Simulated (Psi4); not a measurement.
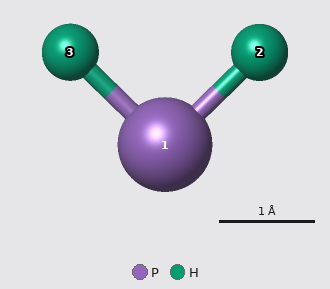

**Figure 1.** The structure (ball-and-stick view, seen on its broad side; atoms are numbered from 1 in the order of the input). Bond lengths as drawn: H–P 1.39 Å.

## PH$_{2}$: single-point calculation

System: PH$_{2}$, multiplicity 2, SMILES [PH2].
Method: CASSCF/def2-TZVP, ROHF (Psi4 1.11).

The geometry comes from this level: GFN2-xTB.

Input (h2p.inp)
```
memory 1600 MB

molecule m {
  0 2
  P      0.97220740    -0.57211458     0.47749600
  H      0.21072336     1.94142903     0.32582658
  H     -1.18293076    -1.36933334    -0.80332258
  units bohr
  symmetry c1
}

set globals {
  basis               def2-TZVP
  reference           rohf
  puream              true
  scf_type            df
  restricted_docc     [7]
  active              [3]
  mcscf_type          df
  mcscf_maxiter       80
  mcscf_r_convergence 0.0001
  mcscf_e_convergence 1e-06
  nat_orbs            true
  maxiter             150
}

energy_value, wavefunction = energy("casscf", return_wfn=True)
```

Run on 1 thread of Intel Xeon @ 2.50GHz (Skylake/Cascade Lake), 192 GiB of memory available, shared host.

Launch command:
```bash
psi4 -n 1 h2p.inp h2p.out
```

Output
```
Psi4 1.11 release

   => Loading Basis Set <=

    Name: DEF2-TZVP
    Role: ORBITAL
    Keyword: BASIS

         ---------------------------------------------------------
                                   SCF
                             ROHF Reference
                        1 Threads,   1525 MiB Core
         ---------------------------------------------------------

  ==> Geometry <==

    Molecular point group: c1
    Full point group: Cs

    Geometry (in Bohr), charge = 0, multiplicity = 2:

       Center              X                  Y                   Z               Mass
    ------------   -----------------  -----------------  -----------------  -----------------
         P            0.099146725341    -0.052665474284     0.000000000000    30.973761998420
         H           -0.640360209146     2.471991438913     0.000000000000     1.007825032230
         H           -2.406743182253    -0.853409032405    -0.000000000000     1.007825032230

  Running in c1 symmetry.

  Rotational constants: A =      9.42197  B =      8.42582  C =      4.44805 [cm^-1]
  Rotational constants: A = 282463.67691  B = 252599.59650  C = 133349.10909 [MHz]
  Nuclear repulsion =   11.669271140864288

  Charge       = 0
  Multiplicity = 2
  Electrons    = 17
  Nalpha       = 9
  Nbeta        = 8

  ==> Algorithm <==

  SCF Algorithm Type is DF.
  DIIS enabled.
  MOM disabled.
  Fractional occupation disabled.
  Guess Type is SAD.
  Energy threshold   = 1.00e-08
  Density threshold  = 1.00e-08
  Integral threshold = 1.00e-12

  ==> Primary Basis <==

  Basis Set: DEF2-TZVP
    Blend: DEF2-TZVP
    Number of shells: 21
    Number of basis functions: 49
    Number of Cartesian functions: 54
    Spherical Harmonics?: true
    Max angular momentum: 3

   => Loading Basis Set <=

    Name: (DEF2-TZVP AUX)
    Role: JKFIT
    Keyword: DF_BASIS_SCF

  ==> Integral Setup <==

  DFHelper Memory: AOs need 0.004 GiB; user supplied 1.118 GiB.
  SCF_SUBTYPE=INCORE selected. In-core MEM_DF algorithm will be used.
  Using in-core AOs.

  ==> MemDFJK: Density-Fitted J/K Matrices <==

    J tasked:                   Yes
    K tasked:                   Yes
    wK tasked:                   No
    Memory [MiB]:              1144
    Algorithm:                 Core
    Schwarz Cutoff:           1E-12
    Mask sparsity (%):       0.0000
    Fitting Condition:        1E-10

   => Auxiliary Basis Set <=

  Basis Set: (DEF2-TZVP AUX)
    Blend: DEF2-UNIVERSAL-JKFIT
    Number of shells: 50
    Number of basis functions: 164
    Number of Cartesian functions: 195
    Spherical Harmonics?: true
    Max angular momentum: 4

  Minimum eigenvalue in the overlap matrix is 1.5591419247E-02.
  Reciprocal condition number of the overlap matrix is 3.4733019689E-03.
    Using symmetric orthogonalization.

  ==> Pre-Iterations <==

  SCF Guess: Superposition of Atomic Densities via on-the-fly atomic UHF (no occupation information).

   -------------------------
    Irrep   Nso     Nmo
   -------------------------
     A         49      49
   -------------------------
    Total      49      49
   -------------------------

  ==> Iterations <==

                           Total Energy        Delta E     RMS |[F,P]|

   @DF-ROHF iter SAD:  -341.40591661888442   -3.41406e+02   0.00000e+00
   @DF-ROHF iter   1:  -341.85720807994340   -4.51291e-01   2.89845e-03 DIIS
   @DF-ROHF iter   2:  -341.87402055070066   -1.68125e-02   8.70654e-04 DIIS
   @DF-ROHF iter   3:  -341.87577942076842   -1.75887e-03   2.34345e-04 DIIS
   @DF-ROHF iter   4:  -341.87623126724992   -4.51846e-04   4.11556e-05 DIIS
   @DF-ROHF iter   5:  -341.87624404690024   -1.27797e-05   6.05444e-06 DIIS
   @DF-ROHF iter   6:  -341.87624421129658   -1.64396e-07   1.20168e-06 DIIS
   @DF-ROHF iter   7:  -341.87624422107513   -9.77855e-09   1.94010e-07 DIIS
   @DF-ROHF iter   8:  -341.87624422134411   -2.68983e-10   3.33125e-08 DIIS
   @DF-ROHF iter   9:  -341.87624422135144   -7.33280e-12   5.95689e-09 DIIS
  Energy and wave function converged.

  ==> Post-Iterations <==

    Orbital Energies [Eh]
    ---------------------

    Doubly Occupied:

       1A    -79.947299     2A     -7.493176     3A     -5.385556
       4A     -5.385409     5A     -5.384889     6A     -0.825948
       7A     -0.526710     8A     -0.419635

    Singly Occupied:

       9A     -0.157266

    Virtual:

      10A      0.151906    11A      0.154507    12A      0.291364
      13A      0.314140    14A      0.367645    15A      0.403747
      16A      0.424650    17A      0.439179    18A      0.443011
      19A      0.494025    20A      0.668290    21A      0.715565
      22A      0.788411    23A      1.416941    24A      1.432432
      25A      1.464109    26A      1.482125    27A      1.496575
      28A      1.499117    29A      1.499869    30A      1.507399
      31A      1.528526    32A      1.587391    33A      1.695317
      34A      1.713987    35A      1.738160    36A      1.827947
      37A      1.908547    38A      2.119104    39A      2.261238
      40A      2.317460    41A      2.420962    42A      2.741517
      43A      2.900968    44A      2.982047    45A      3.066685
      46A      7.842971    47A      7.930345    48A      7.938296
      49A     14.467111

    Final Occupation by Irrep:
              A
    DOCC [     8 ]
    SOCC [     1 ]
    NA   [     9 ]
    NB   [     8 ]

  @DF-ROHF Final Energy:  -341.87624422135144

   => Energetics <=

    Nuclear Repulsion Energy =             11.6692711408642875
    One-Electron Energy =                -495.9898447314449186
    Two-Electron Energy =                 142.4443293692291945
    Total Energy =                       -341.8762442213514419

Computation Completed

Properties will be evaluated at   0.000000,   0.000000,   0.000000 [a0]

Properties computed using the SCF density matrix

 Multipole Moments:

 ------------------------------------------------------------------------------------
     Multipole            Electronic (a.u.)      Nuclear  (a.u.)        Total (a.u.)
 ------------------------------------------------------------------------------------

 L = 1.  Multiply by 2.5417464519 to convert [e a0] to [Debye]
 Dipole X            :          1.3190328           -1.5599025           -0.2408697
 Dipole Y            :         -0.7006587            0.8286003            0.1279416
 Dipole Z            :          0.0000000           -0.0000000            0.0000000
 Magnitude           :                                                    0.2727403

 ------------------------------------------------------------------------------------

	total time  =          1 seconds =       0.02 minutes
  Constructing Basis Sets for MCSCF...

   => Loading Basis Set <=

    Name: (DEF2-TZVP AUX)
    Role: JKFIT
    Keyword: DF_BASIS_SCF

         ---------------------------------------------------------
                Multi-Configurational Self-Consistent Field
                            (a 'D E T C I' module)

         ---------------------------------------------------------

Warning: iopen=0,opentype!=closed. Making iopen=1

   ==> Parameters <==

    EX LEVEL       =        3      H0 BLOCKSIZE  =     1000
    VAL EX LEVEL   =        0      H0 GUESS SIZE =     1000
    H0COUPLINGSIZE =        0      H0 COUPLING   =       NO
    MAXITER        =       12      NUM PRINT     =       20
    NUM ROOTS      =        1      ICORE         =        1
    PRINT LVL      =        1      FCI           =      YES
    R CONV         = 1.00e-07      MIXED         =      YES
    E CONV         = 1.00e-06      MIXED4        =      YES
    R4S            =       NO      REPL OTF      =       NO
    DIAG METHOD    =      SEM      FOLLOW ROOT   =        0
    PRECONDITIONER = DAVIDSON      UPDATE        = DAVIDSON
    S              =   0.5000      Ms0           =       NO
    GUESS VECTOR   =  H0BLOCK      OPENTYPE      = HIGHSPIN
    COLLAPSE SIZE  =        1      HD AVG        = EVANGELISTI
    MAX NUM VECS   =       13      REF SYM       =     AUTO
    IOPEN        =      YES

    EX ALLOW       =  1  1  1
    STATE AVERAGE  =  0(1.00)

   ==> CI Orbital and Space information <==

   ------------------------------------
               Space    Total     A
   ------------------------------------
                 Nso       49    49
                 Nmo       49    49
               Ndocc        8     8
               Nsocc        1     1
   ------------------------------------
               MCSCF Spaces
   ------------------------------------
         Frozen DOCC        0     0
     Restricted DOCC        7     7
              Active        3     3
     Restricted UOCC       39    39
         Frozen UOCC        0     0
   ------------------------------------

   ==> Setting up CI strings <==

    There are 3 alpha and 3 beta strings
    The CI space requires 9 (9.00E+00) determinants and 1 blocks

   ==> Setting up DF-MCSCF integrals <==

  DFHelper Memory: AOs need 0.004 GiB; user supplied 1.192 GiB.
  SCF_SUBTYPE=INCORE selected. In-core MEM_DF algorithm will be used.
  Using in-core AOs.

  ==> MemDFJK: Density-Fitted J/K Matrices <==

    J tasked:                   Yes
    K tasked:                   Yes
    wK tasked:                   No
    Memory [MiB]:              1220
    Algorithm:                 Core
    Schwarz Cutoff:           1E-12
    Mask sparsity (%):       0.0000
    Fitting Condition:        1E-10

   => Auxiliary Basis Set <=

  Basis Set: (DEF2-TZVP AUX)
    Blend: DEF2-UNIVERSAL-JKFIT
    Number of shells: 50
    Number of basis functions: 164
    Number of Cartesian functions: 195
    Spherical Harmonics?: true
    Max angular momentum: 4

  DFHelper Memory: AOs need 0.004 GiB; user supplied 1.192 GiB.
  SCF_SUBTYPE=INCORE selected. In-core MEM_DF algorithm will be used.
  Using in-core AOs.

   ==> Starting DF-MCSCF iterations <==

           Iter         Total Energy       Delta E   Orb RMS    CI RMS  NCI NORB
   @DF-MCSCF  1:   -341.879166017248   -2.9218e-03  8.27e-04  1.01e-14    1    1  Initial CI
   @DF-MCSCF  2:   -341.885769726760   -6.6037e-03  1.42e-03  1.27e-08    2    1  TS
   @DF-MCSCF  3:   -341.886863351661   -1.0936e-03  7.16e-04  4.16e-08    2    1  TS
   @DF-MCSCF  4:   -341.887236089103   -3.7274e-04  4.42e-04  2.75e-08    2    1  TS, DIIS
   @DF-MCSCF  5:   -341.887361299114   -1.2521e-04  2.79e-04  3.93e-08    2    1  TS, DIIS
   @DF-MCSCF  6:   -341.887412982168   -5.1683e-05  1.13e-04  2.01e-07    2    1  TS, DIIS
   @DF-MCSCF  7:   -341.887421212613   -8.2304e-06  2.19e-05  6.56e-08    2    1  TS, DIIS
   @DF-MCSCF  8:   -341.887421590630   -3.7802e-07  1.15e-05  1.52e-14    3    1  TS, DIIS

          @DF-MCSCF has converged!

   @DF-MCSCF Final Energy: -341.887421590630140

   Computing CI Natural Orbitals

   ==> Starting CI iterations <==

    H0 Block Eigenvalue = -341.88742159

    Simultaneous Expansion Method (Block Davidson Method)
    Using 1 initial trial vectors

     Iter   Root       Total Energy       Delta E      C RMS

   @CI  0:     0   -341.887421590630   -2.5048E+00   9.1261E-14
    Warning: Norm of correction (root 0) is < 1.0E-13
   @CI  1:     0   -341.887421590630   0.0000E+00   2.0294E-14 c

   ==> Energetics <==

    SCF energy =         -341.876244221351442
    Total MCSCF energy = -341.887421590630140

   ==> MCSCF root 0 information <==

    MCSCF Root 0 energy =  -341.887421590630026

   Active Space Natural occupation numbers:

         A   1.975339         A   1.000000         A   0.024661

   The 9 most important determinants:

    *   1    0.993816  (    0,    0)  8AX 9AA
    *   2    0.111042  (    2,    2)  9AA 10AX
    *   3   -0.000058  (    1,    1)  8AA 9AB 10AA
    *   4   -0.000029  (    2,    0)  8AB 9AA 10AA
    *   5   -0.000029  (    0,    2)  8AA 9AA 10AB

Properties will be evaluated at   0.000000,   0.000000,   0.000000 [a0]

Properties computed using the CASSCF density matrix

 Multipole Moments:

 ------------------------------------------------------------------------------------
     Multipole            Electronic (a.u.)      Nuclear  (a.u.)        Total (a.u.)
 ------------------------------------------------------------------------------------

 L = 1.  Multiply by 2.5417464519 to convert [e a0] to [Debye]
 Dipole X            :          1.3435424           -1.5599025           -0.2163601
 Dipole Y            :         -0.7136753            0.8286003            0.1149249
 Dipole Z            :          0.0000000           -0.0000000            0.0000000
 Magnitude           :                                                    0.2449887

 ------------------------------------------------------------------------------------

    Psi4 run time: 0:00:01.98
```

Key numbers

| quantity | value |
| --- | --- |
| outcome | converged |
| total energy | −341.887422 hartree |
| SCF energy | −341.876244 hartree |
| CASSCF energy | −341.887422 hartree |
| correlation energy | −0.011177 hartree |
| basis functions | 49 |
| wall time | 3.6 s |
| peak memory | 0.17 GiB |

Remarks

Also noted for this run: active space taken by orbital order; may be a local solution.
